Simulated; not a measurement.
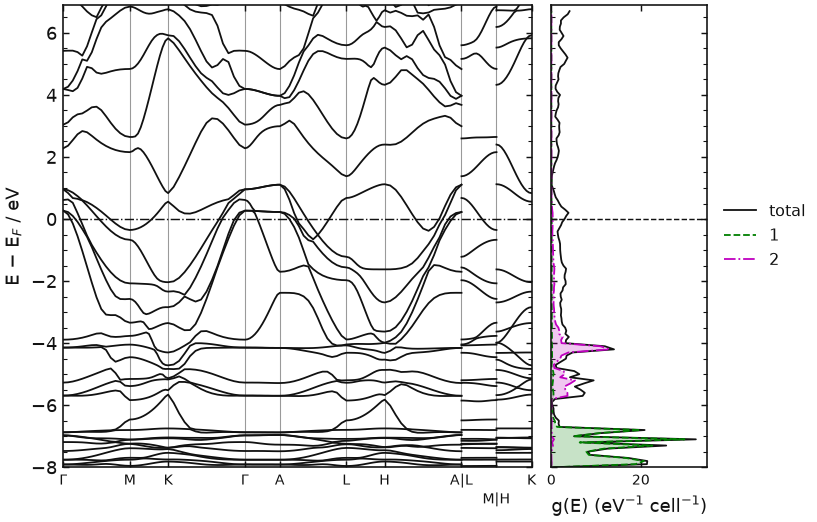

Band structure and density of states. Energies are counted from the Fermi level. The partial curves are projected on Löwdin-orthogonalised atomic shells; they sum to less than the total at higher energies, where shells without a projector contribute.

Structure: Zn₂AgBS, space group P3m1 (No. 156), 5 atoms in the cell.

Computed with an electronic-structure code: DFT PBE+D3(BJ), scalar-relativistic, plane waves, PAW, no spin polarisation, 12×12×6 k mesh, 420 eV cutoff.

**Assign each number in the legend. The candidates: Ag 4d, Zn 3d.**

1 is Zn 3d; 2 is Ag 4d.

**Does this material conduct, going by its bands?**

A metal: 5 bands cross the Fermi level along this path.

The structure is an invented one, so it need not be a known or stable phase.

The PBE+D3(BJ) single point behind this (5 atoms in its input) took 2.7 min (wall time) on one thread of Arm Neoverse V1, with a peak memory of 0.65 GiB. The host was shared, so the time is rough. The program was a development build.
